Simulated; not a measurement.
# Electronic density of states of glassy 80GeO₂-20K₂O (mol %)

Glassy 80GeO₂-20K₂O (mol %). The cell has 105 atoms. It was melted and quenched with a classical force field, then relaxed with the functional used here. Calculated with the PBE functional (a plane-wave cutoff of 420 eV and the Γ point alone). The curves show what each element contributes.

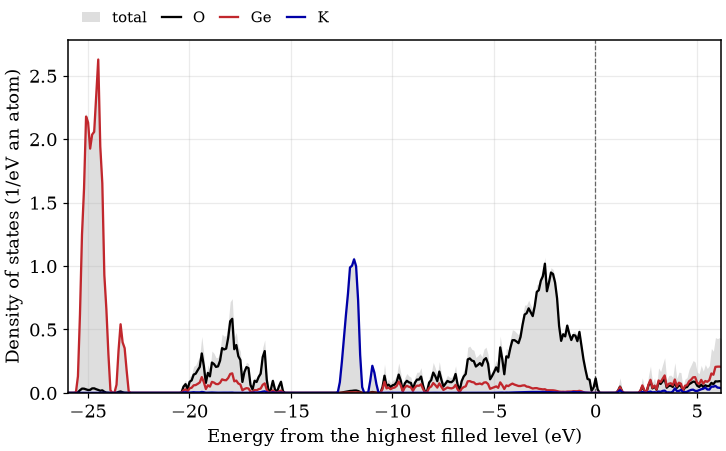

The gap between the highest filled and the lowest empty level is 1.2 eV. Only the Γ point was run; other k-points may narrow this a little. The uppermost 1.5 eV of filled states are almost all O p. The coloured curves come from projections on atomic orbitals, which miss part of the empty states. From −25.5 to −23.0 eV lie the Ge d states, 10 electrons an atom. The lone peak at 1.2 eV is a single level: the Γ point catches only the bottom of that band, and more k-points would fill the empty stretch above it. PBE as a rule gives too small a gap. This cell is one sample of the disorder; single levels at the edges of the gap, and with them its width, differ from sample to sample.

Measured cost: 21 s on 4 threads of Intel Xeon 6975P-C (Granite Rapids), shared host (SCF and DOS, PBE, K2Ge4O9, 105 atoms, k-mesh 1×1×1, cutoff 420 eV).
